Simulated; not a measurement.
# Electronic density of states of glassy 57SiO₂-36ZnO-7P₂O₅ (mol %)

Glassy 57SiO₂-36ZnO-7P₂O₅ (mol %). The cell has 128 atoms. It was melted and quenched with a classical force field, then relaxed with the functional used here. An RPBE calculation by the program (a plane-wave cutoff of 420 eV and the Γ point alone). The curves show what each element contributes.

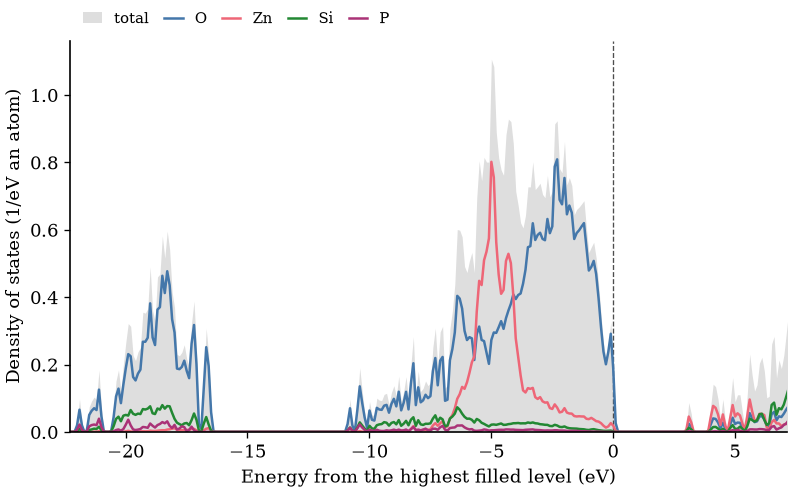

Filled and empty levels are 3.1 eV apart. Only the Γ point was run; other k-points may narrow this a little. The uppermost 1.5 eV of filled states are almost all O p. Above the gap the curves fall short of the total, since atomic orbitals describe the empty states only in part. The lone peak at 3.1 eV is a single level: the Γ point catches only the bottom of that band, and more k-points would fill the empty stretch above it. Gaps from RPBE are as a rule too small. This cell is one sample of the disorder; single levels at the edges of the gap, and with them its width, differ from sample to sample.

Run time: 28 s on 4 threads of Intel Xeon Platinum 8488C (Sapphire Rapids), shared host (SCF and DOS, RPBE, Zn16Si25P6O81, 128 atoms, k-mesh 1×1×1, cutoff 420 eV).
